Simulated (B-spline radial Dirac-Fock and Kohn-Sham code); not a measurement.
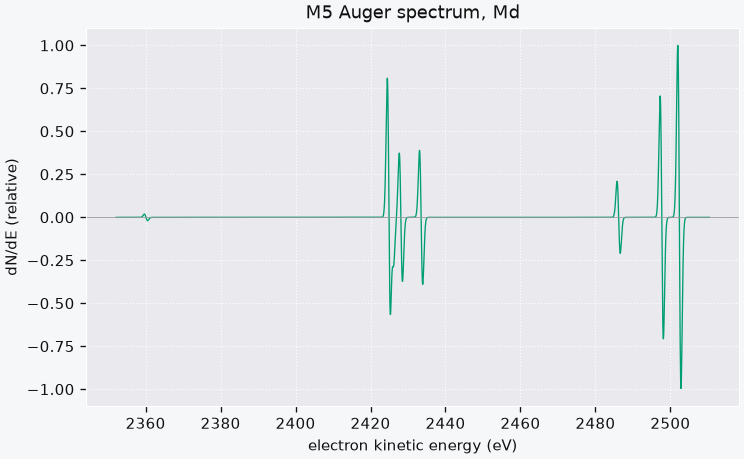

The Auger multiplet of an M5 hole with both final holes in N45, broadened by 1.0 eV full width and differentiated. Kinetic energies count from the vacuum level; very weak lines are left out. Lines are named by their largest jj component, which in light atoms can differ from the customary names. Species: neutral mendelevium ([Rn] 5f13 7s2). Method: Dirac–Fock ΔSCF energies in intermediate coupling of the two holes, Coulomb rates, valence shells as spectators (computed with a radial B-spline solver).

Question: Which line is strongest?

Answer: M5-N5N5 J=4 at 2.502 keV, 27 % of the multiplet.

Question: How wide is the M5 level from this decay?

Answer: 0.570 eV from this multiplet.
